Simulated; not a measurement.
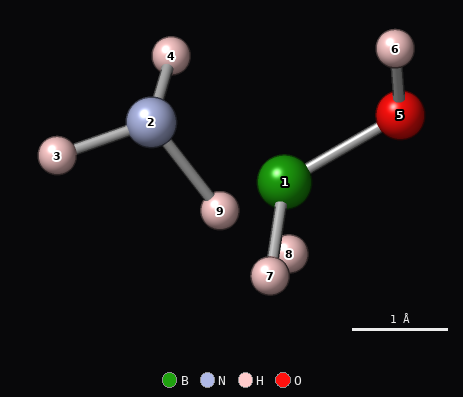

**Figure 1.** The starting structure (ball-and-stick view, seen at a tilt; atoms are numbered from 1 in the order of the input). Bond lengths as drawn: B–H 1.19 Å, B–O 1.41 Å, H–N 1.06 to 1.28 Å and H–O 1.01 Å.

# BNH6O: geometry relaxation

BNH6O, computed with RKS PBE-D4/def2-SVP.

The input holds or restrains some coordinates. It belongs to a series of runs on one base structure; here: pulled along the bonds that form and break, towards end B. Figures and captions count atoms from 1; the log counts them from 0 in places.

What the program printed:
```
The last accepted step is kept in [file] (removed where the run ends without a failure and the disk answers)
Engine: dft, aarch64-unknown-linux-gnu
Functional definition: PBE
  parameter kappa = 0.804
  parameter beta = 0.06672455060314922
  exchange = pbe_x(kappa = kappa, mu = beta*pi^2/3)
  correlation = pbe_c(beta = beta)
817 factors; their error is unknown
mean field evaluation 1: about -4291.7132 eV, gradient 6.8e1 eV
mean field evaluation 2: about -4263.2787 eV, gradient 1.3e2 eV
mean field evaluation 4: about -4300.6025 eV, gradient 6.2e0 eV
mean field evaluation 8: about -4300.7225 eV, gradient 1.9e-1 eV
mean field evaluation 16: about -4300.6925 eV, gradient 5.3e-5 eV
mean field -4300.69253596 eV, -158.0475355825 hartree, gradient 5.3e-5 eV, S^2 0.000000; 0 other end points of the search recorded, 0 dependent functions left out
the calculation of the forces begins
reference -4300.69256925 eV, -158.0475368058 hartree; 13, 13 occupied and 59, 59 virtual orbitals, 817 factors
relax step   1: F+E_penalty+E_count = -4300.79259198 eV  Δ(F+E_penalty+E_count) = +0.000e0 eV  max|allowed force component| = 3.530e0 eV/Å  E_restraint = 26.03954229 eV  max|allowed force component, restraints' pulls added| = 3.287e1 eV/Å  Δτ_max = 0.0000 Å  (26 SCF iters, accepted)
  distance B 0 - H 7 = 1.4900 Å
  distance H 8 - N 1 = 1.2829 Å
  distance B 0 - N 1 = 1.9000 Å
  distance H 8 - H 7 = 0.9252 Å
these checks for a lower state are left out or cut short: starts, cluster_reference, orbital_swaps, neighbouring_geometries, increment
817 factors; their error is unknown
mean field -4301.43580592 eV, -158.0748502495 hartree, gradient 1.2e-5 eV, S^2 0.000000; 0 other end points of the search recorded, 0 dependent functions left out
[... from here on the field's lines of each further geometry are left out, up to the last ...]
relax step   2: F+E_penalty+E_count = -4301.53214927 eV  Δ(F+E_penalty+E_count) = -7.396e-1 eV  max|allowed force component| = 4.082e0 eV/Å  E_restraint = 11.28430624 eV  max|allowed force component, restraints' pulls added| = 1.935e1 eV/Å  Δτ_max = 0.1949 Å  (34 SCF iters, accepted)
relax step   3: F+E_penalty+E_count = -4302.18430179 eV  Δ(F+E_penalty+E_count) = -6.522e-1 eV  max|allowed force component| = 3.436e0 eV/Å  E_restraint = 2.77486031 eV  max|allowed force component, restraints' pulls added| = 8.966e0 eV/Å  Δτ_max = 0.1949 Å  (32 SCF iters, accepted)
relax step   4: F+E_penalty+E_count = -4302.56729289 eV  Δ(F+E_penalty+E_count) = -3.830e-1 eV  max|allowed force component| = 2.221e0 eV/Å  E_restraint = 0.21730177 eV  max|allowed force component, restraints' pulls added| = 2.602e0 eV/Å  Δτ_max = 0.1947 Å  (33 SCF iters, accepted)
relax step   5: F+E_penalty+E_count = -4302.84230858 eV  Δ(F+E_penalty+E_count) = -2.750e-1 eV  max|allowed force component| = 2.600e0 eV/Å  E_restraint = 0.05300411 eV  max|allowed force component, restraints' pulls added| = 1.697e0 eV/Å  Δτ_max = 0.1998 Å  (33 SCF iters, accepted)
relax step   6: F+E_penalty+E_count = -4303.00863177 eV  Δ(F+E_penalty+E_count) = -1.663e-1 eV  max|allowed force component| = 2.220e0 eV/Å  E_restraint = 0.05576926 eV  max|allowed force component, restraints' pulls added| = 2.561e0 eV/Å  Δτ_max = 0.1428 Å  (26 SCF iters, accepted)
relax step   7: F+E_penalty+E_count = -4303.12612001 eV  Δ(F+E_penalty+E_count) = -1.175e-1 eV  max|allowed force component| = 7.986e-1 eV/Å  E_restraint = 0.01114817 eV  max|allowed force component, restraints' pulls added| = 3.832e-1 eV/Å  Δτ_max = 0.2000 Å  (33 SCF iters, accepted)
relax step   8: F+E_penalty+E_count = -4303.13616726 eV  Δ(F+E_penalty+E_count) = -1.005e-2 eV  max|allowed force component| = 1.108e0 eV/Å  E_restraint = 0.01641516 eV  max|allowed force component, restraints' pulls added| = 1.041e0 eV/Å  Δτ_max = 0.1952 Å  (33 SCF iters, accepted)
relax step   9: F+E_penalty+E_count = -4303.18761001 eV  Δ(F+E_penalty+E_count) = -5.144e-2 eV  max|allowed force component| = 5.049e-1 eV/Å  E_restraint = 0.00945202 eV  max|allowed force component, restraints' pulls added| = 1.641e-1 eV/Å  Δτ_max = 0.1304 Å  (26 SCF iters, accepted)
the calculation of the forces begins
reference -4303.10304337 eV, -158.1361200958 hartree; 13, 13 occupied and 59, 59 virtual orbitals, 817 factors
relax step  10: F+E_penalty+E_count = -4303.18767273 eV  Δ(F+E_penalty+E_count) = -6.272e-5 eV  max|allowed force component| = 4.960e-1 eV/Å  E_restraint = 0.00889109 eV  max|allowed force component, restraints' pulls added| = 9.023e-2 eV/Å  Δτ_max = 0.0968 Å  (28 SCF iters, accepted)
  distance B 0 - H 7 = 1.2039 Å
  distance H 8 - N 1 = 1.0442 Å
  distance B 0 - N 1 = 2.7413 Å
  distance H 8 - H 7 = 1.8684 Å
817 factors; their error is unknown
mean field evaluation 96: about -4303.1030 eV, gradient 1.6e-1 eV
```

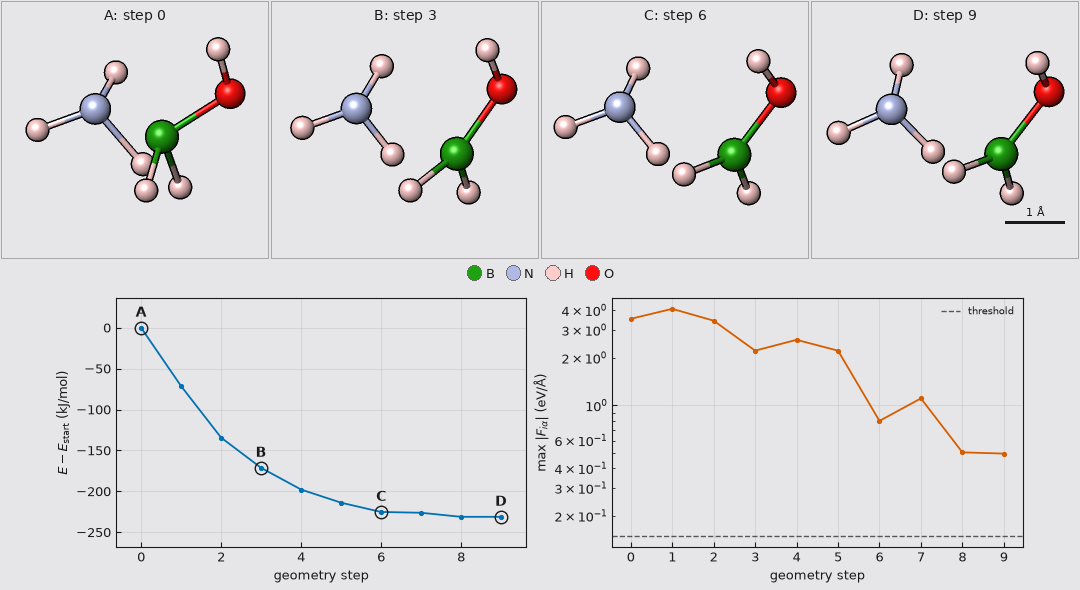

**Figure 2.** Frames of the restrained relaxation (ball-and-stick view, seen at a tilt) above the curves, on which the letters mark them (the first geometry is step 0 here and step 1 in the log).

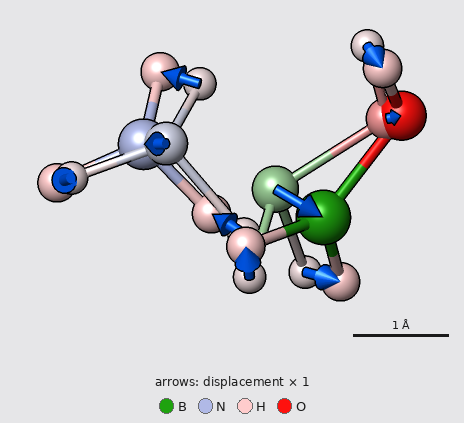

**Figure 3.** Start (faint) and end (solid) with the displacements as blue arrows, at true length (ball-and-stick view, seen at a tilt). The two geometries are laid on each other by the best rigid fit. The largest move after the best rigid fit is that of B1, 0.60 Å. Largest moves by element: B 0.60 Å, H 0.51 Å, N 0.34 Å, O 0.17 Å. Distances before and after: B1–H8 1.490 → 1.204 Å, N2–H9 1.283 → 1.044 Å, B1–O5 1.410 → 1.360 Å, O5–H6 1.010 → 0.974 Å. Among the angles that change: H7–B1–H8 92.8° → 122.0°, H3–N2–H4 120.0° → 106.7°, H4–N2–H9 94.5° → 105.7°. After 9 geometry steps the energy has fallen by 231.1 kJ/mol. Largest force component: 3.5 eV/Å at the start, 0.5 eV/Å at the end. (Atoms are counted from 1 in the order of the input.)

```
mean field -4303.10300936 eV, -158.1361188460 hartree, gradient 6.6e-6 eV, S^2 0.000000; 1 other end points of the search recorded, 0 dependent functions left out
the calculation of the forces begins
reference -4303.10304337 eV, -158.1361200958 hartree; 13, 13 occupied and 59, 59 virtual orbitals, 817 factors
Total energy: -4303.18770674 eV, -158.1392314172 hartree
Atom 0 at     0.046557     0.350390    -0.488916 Å, force    -0.047748    -0.463386     0.122111 eV/Å
Atom 1 at    -0.086281     0.036967     2.231126 Å, force     0.023463     0.477280    -0.425131 eV/Å
Atom 2 at    -0.889521    -0.026378     2.869376 Å, force    -0.016264    -0.008203    -0.003909 eV/Å
Atom 3 at     0.756766     0.065977     2.819100 Å, force     0.003988     0.004585     0.011650 eV/Å
Atom 4 at     1.321004     0.024148    -0.832205 Å, force     0.014945     0.012602    -0.022267 eV/Å
Atom 5 at     1.372906    -0.876253    -1.199147 Å, force     0.023886    -0.008771     0.004185 eV/Å
Atom 6 at    -0.891759    -0.398239    -0.715596 Å, force     0.010090     0.045423    -0.049285 eV/Å
Atom 7 at    -0.112457     1.451900    -0.029754 Å, force    -0.027232     0.436508    -0.089849 eV/Å
Atom 8 at    -0.145515     0.975088     1.776517 Å, force     0.014872    -0.496038     0.452495 eV/Å
Dipole moment:     0.032335    -0.109452     0.245606 e Å
```

Trajectory as extended XYZ (Å, eV, eV/Å), 10 frames, from step=1 to step=10:
```
9
Properties=species:S:1:pos:R:3:forces:R:3 step=1 energy=-4300.79259
B     0.0000    0.0000    0.0000    1.3022   3.5298   1.3078
N     0.0000    0.0000    1.9000   -0.2712   0.0936   0.0647
H    -0.8770   -0.2713    2.4300    1.5070   0.0452  -0.2499
H     0.8770    0.2713    2.4300   -1.1293  -1.0365  -0.3520
O     1.2211    0.0000   -0.7050   -0.0845  -2.1599   0.9094
H     1.5209   -0.9519   -0.8599   -0.3609   1.3508   0.0585
H    -1.0305    0.0000   -0.5950   -0.9586  -1.0747   0.2961
H    -0.1864    1.4017    0.4698    0.1339   1.0499  -3.0366
H    -0.1534    1.1538    1.3606   -0.1387  -1.7981   1.0019
9
Properties=species:S:1:pos:R:3:forces:R:3 step=2 energy=-4301.53215
B    -0.0023    0.0873   -0.1146    1.0966   4.0817   1.1756
N    -0.0050    0.0172    2.0251   -0.2709   2.6744  -3.4123
H    -0.8780   -0.2767    2.4522    0.2739  -0.1457   0.9920
H     0.8825    0.2646    2.4514    0.1375  -0.8994   1.1120
O     1.2387   -0.0081   -0.7132    0.3816  -1.5824   0.6165
H     1.5169   -0.9492   -0.8589   -0.2946   0.6910  -0.1821
H    -1.0504   -0.0111   -0.6059   -1.4534  -1.6504  -0.1931
H    -0.1831    1.4021    0.2749    0.4201  -0.5297  -1.0834
H    -0.1477    1.0775    1.5195   -0.2908  -2.6395   0.9747
9
Properties=species:S:1:pos:R:3:forces:R:3 step=3 energy=-4302.18430
B    -0.0015    0.2046   -0.2702    0.6023   2.7862   0.8554
N    -0.0117    0.0600    2.1287   -0.2143   1.9775  -3.4363
H    -0.8832   -0.2788    2.4792   -0.1796  -0.4984   1.3864
H     0.8975    0.2524    2.4835    0.9024  -1.0085   1.7115
O     1.2630   -0.0211   -0.7159    0.4614  -0.6841   0.3532
H     1.5104   -0.9511   -0.8637   -0.2353  -0.0615  -0.3302
H    -1.0798   -0.0471   -0.6196   -1.1763  -1.8785  -0.4085
H    -0.1689    1.3798    0.1201    0.4737   0.1814  -0.3657
H    -0.1541    1.0048    1.6884   -0.6342  -0.8140   0.2340
9
Properties=species:S:1:pos:R:3:forces:R:3 step=4 energy=-4302.56729
B     0.0117    0.3229   -0.4243   -0.6374  -0.0027   0.5503
N    -0.0196    0.0886    2.2082    0.2797   1.5019  -2.2209
H    -0.8898   -0.3065    2.5343    0.3815  -0.4076   1.0626
H     0.9325    0.2094    2.5468   -0.2892  -1.0499   1.0784
O     1.2972   -0.0339   -0.7086   -0.1779   0.1084   0.1332
H     1.4929   -0.9660   -0.8812   -0.2899  -0.2744  -0.2715
H    -1.1286   -0.1411   -0.6439    0.8846  -0.7059  -0.1936
H    -0.1349    1.4224    0.0162    0.3094   0.9898  -0.1562
H    -0.1897    1.0078    1.7830   -0.4608  -0.1596   0.0176
9
Properties=species:S:1:pos:R:3:forces:R:3 step=5 energy=-4302.84231
B     0.0405    0.3654   -0.4043    0.0403  -0.0653  -0.1505
N    -0.0500    0.0485    2.2693   -0.1212   1.1877  -2.5996
H    -0.9016   -0.2629    2.7290    0.4826   0.0476   0.7219
H     0.8787    0.2269    2.6369   -0.1803  -0.4653   1.0417
O     1.3041   -0.0301   -0.7283   -0.0212  -0.1086   0.0255
H     1.4333   -0.9517   -1.0290   -0.3506   0.1890   0.1011
H    -1.0194   -0.1888   -0.6063    0.1147  -0.6064  -0.1125
H    -0.0822    1.5215   -0.0842    0.2498   0.4763   0.1817
H    -0.2318    0.8748    1.6474   -0.2142  -0.6551   0.7907
9
Properties=species:S:1:pos:R:3:forces:R:3 step=6 energy=-4303.00863
B     0.0673    0.4237   -0.4708   -0.9315  -0.0951   0.5028
N    -0.0490    0.0234    2.2633    1.0662   1.1846  -2.2200
H    -0.8251   -0.3017    2.7989   -0.5834  -0.1127   0.9844
H     0.8198    0.3150    2.7327   -0.5832  -0.2675   0.3634
O     1.2845   -0.0513   -0.7219    1.2734  -0.4760  -0.6328
H     1.3209   -0.9616   -1.0829   -0.1713   0.2677   0.2577
H    -0.9402   -0.2425   -0.6282   -0.0975   0.0244  -0.1784
H     0.0147    1.5778   -0.0923   -0.0108   0.1867  -0.0334
H    -0.3211    0.8208    1.6316    0.0380  -0.7121   0.9563
9
Properties=species:S:1:pos:R:3:forces:R:3 step=7 energy=-4303.12612
B     0.0795    0.4142   -0.4777   -0.1159  -0.3703  -0.0971
N    -0.0808   -0.0166    2.2289   -0.0031   0.2558  -0.7986
H    -0.8487   -0.1292    2.8973    0.0054   0.0447   0.0836
H     0.7895    0.1768    2.7348   -0.0489   0.0934   0.1357
O     1.3231    0.0311   -0.8741   -0.0833  -0.3093   0.2889
H     1.3194   -0.9341   -1.0331    0.1188   0.1777  -0.2251
H    -0.8963   -0.3046   -0.6235    0.0360  -0.0128  -0.0087
H    -0.0303    1.5419   -0.0677    0.0054   0.4300  -0.0437
H    -0.2837    0.8242    1.6456    0.0856  -0.3092   0.6650
9
Properties=species:S:1:pos:R:3:forces:R:3 step=8 energy=-4303.13617
B     0.0568    0.3893   -0.5144    0.0032  -0.0484   0.7688
N    -0.0355    0.0392    2.2032   -0.2846   0.7929  -0.1183
H    -0.8432   -0.2320    2.8087    0.4766   0.3684  -0.4253
H     0.7674    0.2123    2.8370   -0.2819  -0.0824  -0.2035
O     1.3169   -0.0111   -0.7996    0.1214  -0.7419  -0.4941
H     1.2916   -0.9445   -1.1227    0.1966   0.5823   0.1738
H    -0.8984   -0.3344   -0.6990   -0.1993  -0.0014  -0.1841
H    -0.0429    1.5043   -0.0371   -0.0753   0.2384  -0.3164
H    -0.2410    0.9805    1.7544    0.0433  -1.1079   0.7991
9
Properties=species:S:1:pos:R:3:forces:R:3 step=9 energy=-4303.18761
B     0.0421    0.3601   -0.4866    0.1034  -0.3952   0.0168
N    -0.0506    0.0271    2.2328   -0.0545   0.4366  -0.5049
H    -0.8675   -0.1076    2.8395   -0.0607  -0.0032   0.0403
H     0.7588    0.1577    2.8501    0.0747  -0.0163   0.0556
O     1.3098    0.0032   -0.8249    0.0080   0.1531   0.0803
H     1.3596   -0.9027   -1.1681   -0.0133  -0.1641  -0.0882
H    -0.9193   -0.3484   -0.7355   -0.0108  -0.0128   0.0121
H    -0.0754    1.4690   -0.0336   -0.0711   0.4334  -0.0481
H    -0.1857    0.9452    1.7568    0.0241  -0.4315   0.4361
9
Properties=species:S:1:pos:R:3:forces:R:3 step=10 energy=-4303.18767
B     0.0466    0.3504   -0.4889   -0.0477  -0.4634   0.1221
N    -0.0863    0.0370    2.2311    0.0235   0.4773  -0.4251
H    -0.8895   -0.0264    2.8694   -0.0163  -0.0082  -0.0039
H     0.7568    0.0660    2.8191    0.0040   0.0046   0.0117
O     1.3210    0.0241   -0.8322    0.0149   0.0126  -0.0223
H     1.3729   -0.8763   -1.1991    0.0239  -0.0088   0.0042
H    -0.8918   -0.3982   -0.7156    0.0101   0.0454  -0.0493
H    -0.1125    1.4519   -0.0298   -0.0272   0.4365  -0.0898
H    -0.1455    0.9751    1.7765    0.0149  -0.4960   0.4525
```

This output came from the following input.

The input:
```yaml
crystal:
  periodic: [false, false, false]
  atoms:
    - { symbol: B, position_ang: [0.0, 0.0, 0.0] }
    - { symbol: "N", position_ang: [0.0, 0.0, 1.9] }
    - { symbol: H, position_ang: [-0.877, -0.2713, 2.43] }
    - { symbol: H, position_ang: [0.877, 0.2713, 2.43] }
    - { symbol: O, position_ang: [1.2211, 0.0, -0.705] }
    - { symbol: H, position_ang: [1.5209, -0.9519, -0.8599] }
    - { symbol: H, position_ang: [-1.0305, 0.0, -0.595] }
    - { symbol: H, position_ang: [-0.1864, 1.4017, 0.4698] }
    - { symbol: H, position_ang: [-0.1534, 1.1538, 1.3606] }
basis:
  gaussian: { orbitals: def2-SVP }
hamiltonian:
  xc: pbe
  dispersion: d4
relax:
  f_tol: 0.15
  max_steps: 25
  restrain:
    - { distance: [0, 7], at: 1.19, k: 30.0 }
    - { distance: [8, 1], at: 1.06, k: 30.0 }
    - { distance: [0, 1], at: 2.75, k: 30.0 }
    - { distance: [8, 7], at: 1.86, k: 30.0 }
```

Launched with:
```bash
dft run input.yaml --threads 2 --pin off --max-ram 3072MiB --backend cpu --events-out ev --progress --plain --runs-dir out
```

Summary:

```json
{"quantity": "outcome", "value": "converged under the restraints of the input"}
{"quantity": "total energy", "value": "−4303.1877 eV"}
{"quantity": "mean-field energy", "value": "−4303.1030 eV"}
{"quantity": "largest force (length of the vector) at the end, held atoms and coordinates included", "value": "0.672 eV/Å"}
{"quantity": "hardware", "value": "2 threads of Arm Neoverse V1, 24 GiB of memory available, shared host"}
{"quantity": "wall time", "value": "11 s (CPU time 20 s)"}
{"quantity": "peak memory", "value": "0.14 GiB"}
```
